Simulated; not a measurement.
# SiNH$_{3}$ClO (charge +1): single-point calculation

System: SiNH$_{3}$ClO, charge +1.
Method: PBE0/def2-SVP, RKS.

The geometry is that of the parent species in another charge or spin state. The geometry comes from this level: PBE0-D4/def2-TZVP.

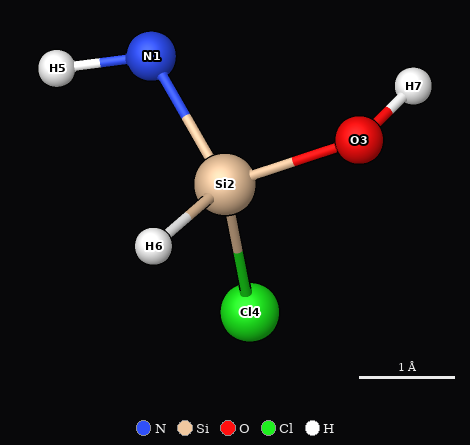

**Figure 1.** The input geometry (ball-and-stick view, seen at a tilt; atoms are numbered from 1 in the order of the input). Bond lengths as drawn: Cl–Si 2.06 Å, H–N 1.02 Å, H–O 0.96 Å, H–Si 1.47 Å, N–Si 1.74 Å and O–Si 1.62 Å.

Input file:
```yaml
crystal:
  periodic: [false, false, false]
  atoms:
    - {symbol: N, position_ang: [-0.309900, 1.111500, -0.879100]}
    - {symbol: Si, position_ang: [-0.073900, -0.114300, 0.330400]}
    - {symbol: O, position_ang: [1.465600, -0.630300, 0.304800]}
    - {symbol: Cl, position_ang: [-1.390000, -1.593900, -0.221000]}
    - {symbol: H, position_ang: [-1.151500, 1.677300, -0.756300]}
    - {symbol: H, position_ang: [-0.348600, 0.280200, 1.724700]}
    - {symbol: H, position_ang: [1.869600, -0.798400, -0.549200]}
basis:
  gaussian: {orbitals: def2-SVP}
total_charge: 1
hamiltonian: {xc: pbe0}
accuracy: high
output: {orbitals: {seedname: orbitals}}
```

Hardware: 1 thread of Arm Neoverse V1, 24 GiB of memory available, shared host.

Launch command:
```bash
dft run input.yaml --threads 1 --pin off --max-ram 3480MiB --events-out events.jsonl --progress --plain --runs-dir runs
```

Output:
```
Functional definition: PBE0
  name "PBE0"
  parameter a = 0.25
  parameter kappa = 0.804
  parameter beta = 0.06672455060314922
  exchange = (1 - a)*pbe_x(kappa = kappa, mu = beta*pi^2/3) + a*exact_x
  correlation = pbe_c(beta = beta)
1658 factors; integrals over basis functions are off by at most 4.1e-9 eV
mean field evaluation 1: about -23925.7246 eV, gradient 1.0e2 eV
mean field evaluation 2: about -23792.5451 eV, gradient 2.2e2 eV
mean field evaluation 4: about -23954.1649 eV, gradient 2.0e1 eV
mean field evaluation 8: about -23955.1376 eV, gradient 7.5e-1 eV
mean field evaluation 16: about -23955.3214 eV, gradient 7.2e-3 eV
mean field evaluation 32: about -23955.3214 eV, gradient 1.6e-7 eV
mean field -23955.32141878 eV, -880.3418246402 hartree, gradient 4.0e-8 eV, S^2 0.000000; 0 other end points of the search recorded, 0 dependent functions left out
reference -23955.32142088 eV, -880.3418247173 hartree; 24, 24 occupied and 55, 55 virtual orbitals, 1658 factors
Total energy: -23955.32142088 eV, -880.3418247173 hartree
```

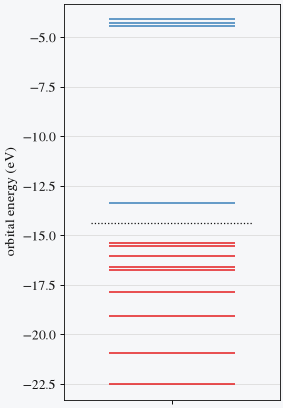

**Figure 2.** Orbital energies near the frontier; the dotted line parts filled from empty levels, and levels within 0.02 eV of each other stand side by side. Highest filled −15.42 eV, lowest empty −13.38 eV, 2.04 eV apart.

Results in brief:

- outcome: converged
- total energy: −880.341825 hartree
- basis functions: 79
- SCF solution under orbital rotations: stable
- HOMO: −15.42 eV
- LUMO: −13.38 eV
- wall time: 8.1 s
- peak memory: 0.24 GiB
